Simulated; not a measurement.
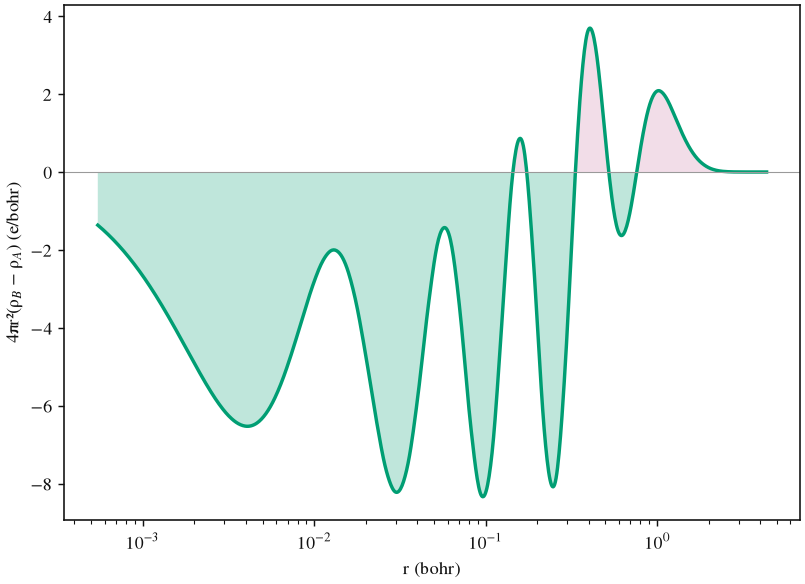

Two nuclei with the same 79 electrons, [Xe] 4f14 5d10 6s1 (high spin), were computed: Pu¹⁵⁺; U¹³⁺. Level of theory: scalar-relativistic Kohn-Sham, LB94 model potential, spin-polarised, spherical densities, finite nucleus. Computed with the in-house radial solver.

The plot shows the radial density of run B less that of run A; on the logarithmic r axis, areas aren't charges.

**Assign A and B and describe the change of the density.**

A is Pu¹⁵⁺; B is U¹³⁺. B holds 1.7 electrons more than A where the difference is positive (most at r = 0.41 bohr) and 1.7 electrons fewer where it is negative (most at r = 0.097 bohr), with no net change. The larger nuclear charge draws every shell in.

Time and hardware: of two timed runs behind this, the shorter took 12 s of wall time and the longer 15 s, on one thread (processor not recorded).
